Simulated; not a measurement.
# AlClO: search for lower mean-field states in Python

A script is to give a search for lower mean-field states; the system is AlClO.

All numbers are computed with the Python package of the program. Level of theory: PBE/6-31G*.

**1. Starting point**

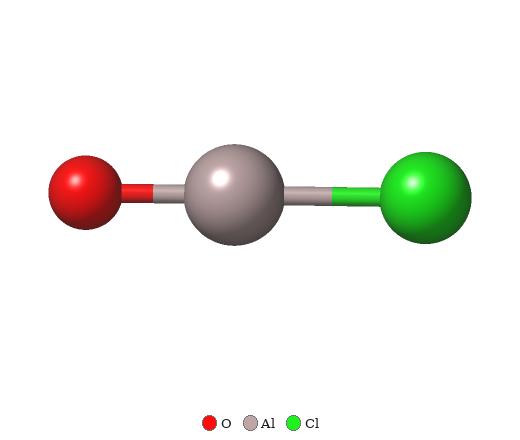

The structure that the script starts from, seen from a chosen angle (oxygen red, aluminium light grey, chlorine green).

The script holds or builds the structure itself.

**2. Script**

states.py

```python
"""Restricted and unrestricted solutions of AlClO, stretched and not."""

import warnings

import dft
from ase import Atoms
import numpy as np

warnings.simplefilter("ignore", dft.DeckWarning)

atoms = Atoms(["O", "Al", "Cl"], positions=[
    (0.10747, 1.69426, 0.24596),
    (0.00934, 0.14722, 0.02138),
    (-0.11682, -1.84149, -0.26733),
])
system = dft.Crystal.molecule_from_ase(atoms)
symbols = [site.symbol for site in system.cartesian_sites]

start = np.array([site.position_ang for site in system.cartesian_sites])
for factor in [1.0, 1.3]:
    xyz = (start - start.mean(axis=0)) * factor
    scaled = dft.Crystal.molecule()
    for symbol, place in zip(symbols, xyz):
        scaled = scaled.atom(symbol, place.tolist())
    model = (
        scaled.calculation()
        .basis(gaussian="6-31G*")
        .functional("pbe")
        .spin("collinear")
    )
    for search in ("off", "standard"):
        try:
            rep = model.scf(lower_state_search=search).run(threads=1, backend="cpu").report
        except dft.DftError as error:
            print(f"x{factor} search {search}: {type(error).__name__}")
            continue
        state = rep["mean_field"]["state"]
        print(f"all distances x{factor}, search {search:8s} E = {rep['free_energy_ev']:.5f} eV  <S^2> = {abs(state['spin_squared']):.3f}  other states met: {len(rep['mean_field']['others'])}")
```

**3. What the engine is handed**

The package turns the script's settings into the engine's input (first run):

```yaml
crystal:
  periodic: [false, false, false]
  atoms:
    - { symbol: O, position_ang: [0.10747333333333332, 1.6942633333333335, 0.24595666666666668] }
    - { symbol: Al, position_ang: [0.009343333333333332, 0.14722333333333334, 0.021376666666666662] }
    - { symbol: Cl, position_ang: [-0.11681666666666667, -1.8414866666666667, -0.26733333333333337] }
basis:
  gaussian:
    orbitals: "6-31G*"
hamiltonian:
  xc: pbe
magnetization:
  spin_polarized: true
scf:
  lower_state_search: "off"
```

**4. Launch**

On the command line:

```sh
python states.py
```

What it wrote:

```text
all distances x1.0, search off      E = -21155.80385 eV  <S^2> = 0.000  other states met: 0
all distances x1.0, search standard E = -21155.80385 eV  <S^2> = 0.000  other states met: 0
all distances x1.3, search off      E = -21153.08292 eV  <S^2> = 0.000  other states met: 0
all distances x1.3, search standard E = -21153.11120 eV  <S^2> = 0.264  other states met: 16
```

Run time: 25 s. Hardware: 1 thread of Arm Neoverse V1, shared host; peak memory 0.19 GiB.

**5. Inputs of later runs**

The engine's inputs for the other runs:

Run 2, against run 1:

```diff
@@ -15 +15 @@
-  lower_state_search: "off"
+  lower_state_search: standard
```

Run 3, against run 1:

```diff
@@ -4,3 +4,3 @@
-    - { symbol: O, position_ang: [0.10747333333333332, 1.6942633333333335, 0.24595666666666668] }
-    - { symbol: Al, position_ang: [0.009343333333333332, 0.14722333333333334, 0.021376666666666662] }
-    - { symbol: Cl, position_ang: [-0.11681666666666667, -1.8414866666666667, -0.26733333333333337] }
+    - { symbol: O, position_ang: [0.13971533333333333, 2.2025423333333336, 0.3197436666666667] }
+    - { symbol: Al, position_ang: [0.012146333333333332, 0.19139033333333336, 0.02778966666666666] }
+    - { symbol: Cl, position_ang: [-0.15186166666666667, -2.3939326666666667, -0.3475333333333334] }
```

Run 4, against run 1:

```diff
@@ -4,3 +4,3 @@
-    - { symbol: O, position_ang: [0.10747333333333332, 1.6942633333333335, 0.24595666666666668] }
-    - { symbol: Al, position_ang: [0.009343333333333332, 0.14722333333333334, 0.021376666666666662] }
-    - { symbol: Cl, position_ang: [-0.11681666666666667, -1.8414866666666667, -0.26733333333333337] }
+    - { symbol: O, position_ang: [0.13971533333333333, 2.2025423333333336, 0.3197436666666667] }
+    - { symbol: Al, position_ang: [0.012146333333333332, 0.19139033333333336, 0.02778966666666666] }
+    - { symbol: Cl, position_ang: [-0.15186166666666667, -2.3939326666666667, -0.3475333333333334] }
@@ -15 +15 @@
-  lower_state_search: "off"
+  lower_state_search: standard
```

**6. Run by run**

The 4 runs, in the order started:

| run | search | energy from run 2 (eV) | <S²> | SCF cycles | CPU time (s) |
| --- | --- | --- | --- | --- | --- |
| 1 | off | 0.0000 | 0.00 | 19 | 0.78 |
| 2 | standard | 0.0000 | 0.00 | 18 | 1.3 |
| 3 | off | 2.7209 | 0.00 | 22 | 0.77 |
| 4 | standard | 2.6927 | 0.26 | 241 | 21 |

**7. Outcome**

| quantity | value |
| --- | --- |
| lower state found by the search | 0.028 eV lower at distances × 1.3 |
| runs compared | 4 |

**Reading.** Where bonds are stretched, a single start can end above the lowest mean-field state, which breaks spin symmetry. In CPU time, run 4 cost about 30 times as much as run 3. Reading the output:
- The count of other states can hold repeated and symmetry-equivalent ends of the search; scaling all distances is a test, and for more than two atoms no physical path.
- The structure is a rough, unrelaxed start.
